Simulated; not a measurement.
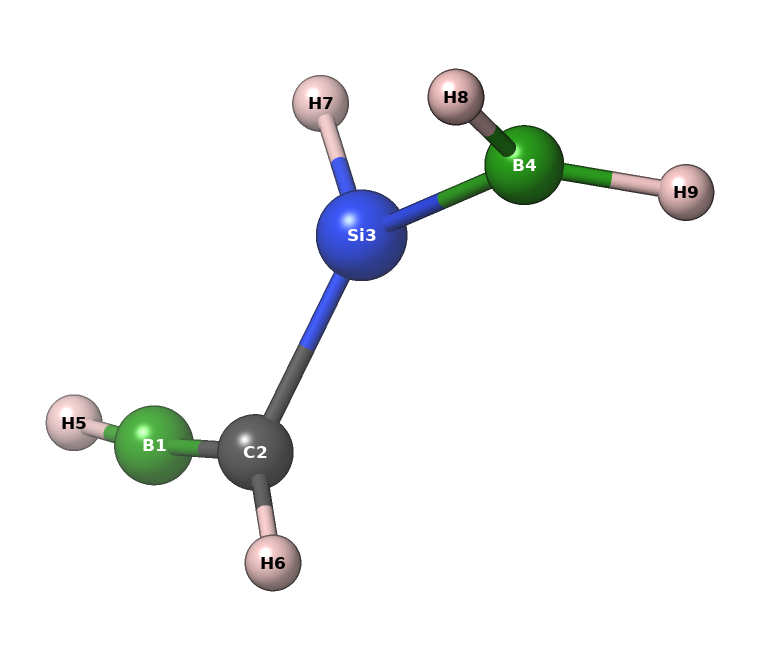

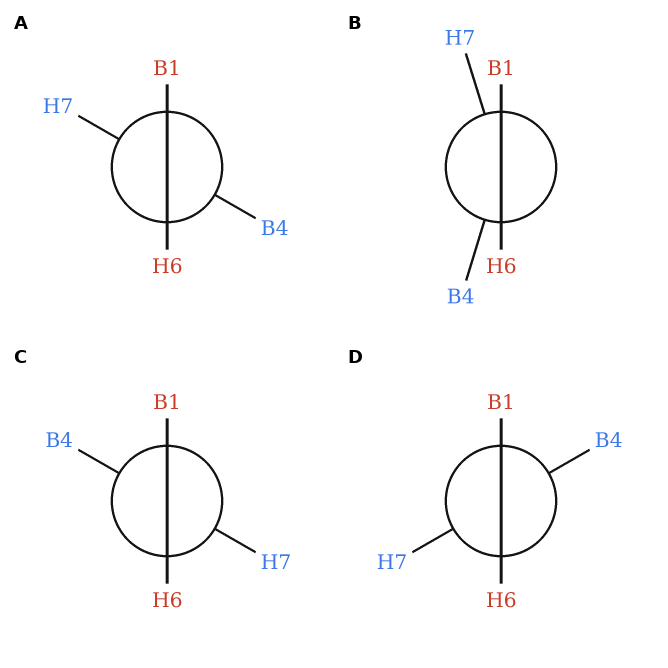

Depth is shown by fading: the farther an atom, the more it takes the colour of the background. Bonds that would overlap in a projection are set slightly apart. The species has charge +1 and is a spin singlet. The computed structure is the end point of a PBE-D4/def2-SVP optimisation. No frequency run is at hand to confirm it as a minimum.

Q: Which Newman projection shows the view along C2–Si3, with C2 in front?

A: B. The torsion angle B1–C2–Si3–B4 is 180°, antiperiplanar (anti).

Run time: the calculation behind this (9 atoms in its input) took 18 s (wall time) on 2 threads of Arm Neoverse V1. The host was shared, and the program was a development build.
